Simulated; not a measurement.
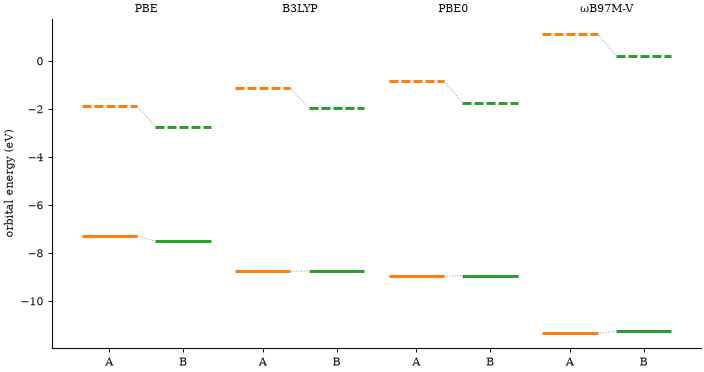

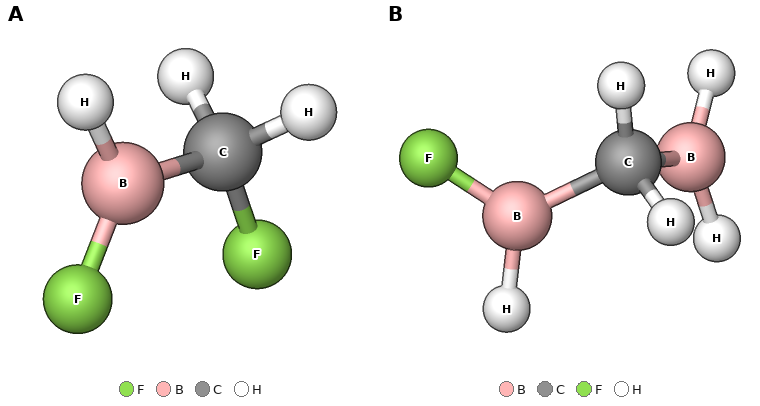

One change: A, CH₃BF₂ (SMILES FBCF), becomes B, CH₅B₂F (SMILES BCBF). F on C is replaced by BH₂. HOMO (solid) and LUMO (dashed) computed in def2-TZVPP at PBE0-D4/def2-TZVP geometries, both minima by their frequencies, gas phase. Empty levels above zero depend strongly on the basis.

What does the change do to HOMO and LUMO?

Answer. PBE: the HOMO falls by 0.22 eV, the LUMO falls by 0.86 eV, and the separation goes from 5.42 to 4.78 eV. B3LYP: the HOMO hardly moves, the LUMO falls by 0.84 eV, and the separation goes from 7.63 to 6.79 eV. PBE0: the HOMO hardly moves, the LUMO falls by 0.89 eV, and the separation goes from 8.11 to 7.21 eV. ωB97M-V: the HOMO rises by 0.08 eV, the LUMO falls by 0.92 eV, and the separation goes from 12.48 to 11.48 eV.

Do the functionals agree on the effect?

Answer. Not on every direction; the HOMO shift lies between −0.22 and 0.08 eV and the LUMO shift between −0.92 and −0.84 eV, while the separations themselves differ by up to 7.1 eV between functionals.

Note: one conformer of each flexible molecule.
